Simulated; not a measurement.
Run report: CH5OSn, single-point calculation

The run: single-point calculation of CH5OSn, multiplicity 2. Method and program: HF/def2-SVP, UHF, core potentials def2-SVP.

The geometry was optimised with B3LYP/def2-SVP.

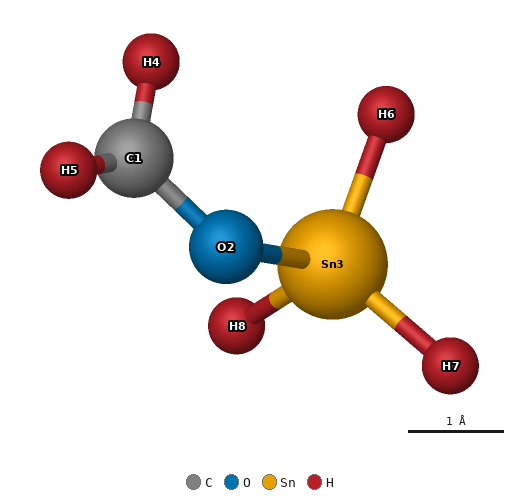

Figure 1. The structure (ball-and-stick view, seen at a tilt; atoms are numbered from 1 in the order of the input). Sticks mark near contacts. Bond lengths as drawn: C–H 1.10 Å, C–O 1.35 Å, H–Sn 1.71 to 1.72 Å and O–Sn 2.02 Å.

### The input
```yaml
crystal:
  periodic: [false, false, false]
  atoms:
    - symbol: C
      position_ang: [-1.387844, 0.489019, 0.241083]
    - symbol: O
      position_ang: [-0.770119, -0.554741, -0.352587]
    - symbol: Sn
      position_ang: [1.243675, -0.752584, -0.294090]
    - symbol: H
      position_ang: [-1.051231, 0.827621, 1.233069]
    - symbol: H
      position_ang: [-2.440367, 0.623529, -0.034911]
    - symbol: H
      position_ang: [1.703211, -0.563163, 1.351860]
    - symbol: H
      position_ang: [1.475833, -2.337931, -0.892383]
    - symbol: H
      position_ang: [1.912142, 0.467750, -1.300642]
basis:
  gaussian:
    orbitals: def2-SVP
magnetization:
  spin_polarized: true
  initial_magnetization: 1
hamiltonian:
  xc: hf
```

Run on 1 thread of Arm Neoverse V2, 24 GiB of memory available, shared host.

Command:
```bash
dft run run.yaml --threads 1 --pin off --max-ram 3480MiB --events-out events.jsonl --progress --plain --runs-dir runs
```

### Log
```
Functional definition: HF
  name "HF"
  exchange = exact_x
  correlation = 0
875 factors; integrals over basis functions are off by at most 1.3e-3 eV
mean field evaluation 1: about -8945.5041 eV, gradient 2.0e1 eV
mean field evaluation 2: about -8945.5153 eV, gradient 2.0e1 eV
mean field evaluation 4: about -8947.5942 eV, gradient 2.7e0 eV
mean field evaluation 8: about -8947.6594 eV, gradient 2.0e-1 eV
mean field -8947.66039921 eV, -328.8204547290 hartree, gradient 1.8e-5 eV, S^2 0.761439; 0 other end points of the search recorded, 0 dependent functions left out
reference -8947.66039921 eV, -328.8204547290 hartree; 21, 20 occupied and 58, 59 virtual orbitals, 875 factors
Total energy: -8947.66039921 eV, -328.8204547290 hartree
```

### Key numbers

```json
{"quantity": "outcome", "value": "converged"}
{"quantity": "total energy", "value": "−328.820455 hartree"}
{"quantity": "basis functions", "value": "79"}
{"quantity": "⟨S²⟩", "value": "0.761"}
{"quantity": "SCF solution under orbital rotations", "value": "stable"}
{"quantity": "wall time", "value": "1.2 s"}
{"quantity": "peak memory", "value": "0.15 GiB"}
```
